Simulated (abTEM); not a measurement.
# Simulated microscope pictures of RbBr along [001]

RbBr, cubic, space group Pm3̄m (No. 221), a = 4.195 Å. Multislice simulation (abTEM) with 200 keV electrons focused to a probe of 25 mrad half-angle, through 42 Å of crystal along [001], with the atoms at rest. The potential is that of free atoms plus the change by bonding from a density by PBE in GPAW (a 450 eV cutoff and 5 × 5 × 5 k-points). The annular bright-field detector collects from 12 to 25 mrad. Symbols in the lower left quarter mark the atom columns.

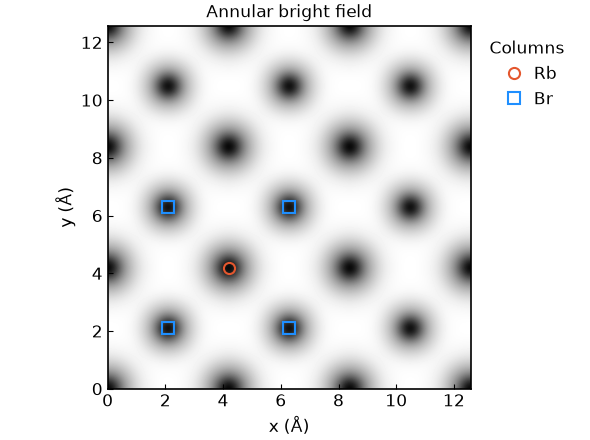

In the annular bright field atoms are dark: the Rb column lies about 28 % under the open gap and Br about 27 %.

RbBr normally takes another structure (Fm3̄m).

Measured cost: 26 s on 1 thread of Intel Xeon at 2.80GHz (Skylake/Cascade Lake), shared host (abTEM, STEM image, RbBr).
